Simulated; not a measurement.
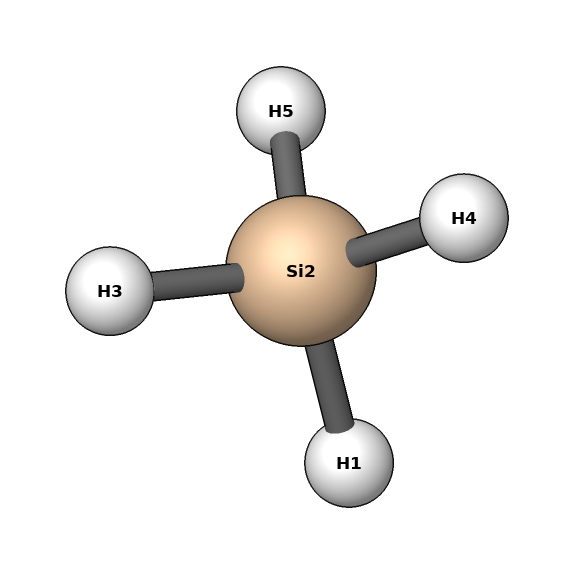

The questions are on Mulliken charges. Computed geometry: PBE0-D4/def2-TZVP optimisation. Level of theory: RKS PBE0-D4/def2-TZVP.

Give the Mulliken charges atom by atom.

| atom | value (e) |
| --- | --- |
| H1 | −0.02 |
| Si2 | 0.07 |
| H3 | −0.02 |
| H4 | −0.02 |
| H5 | −0.02 |

Mulliken values depend strongly on the basis set and can even reverse the polarity of a bond.

Timing: the PBE0-D4/def2-TZVP relaxation behind this (5 atoms in its input) took 0.5 s (wall time) on 8 threads of Arm Neoverse V1. The host was shared, so the time is rough. The program was a development build.
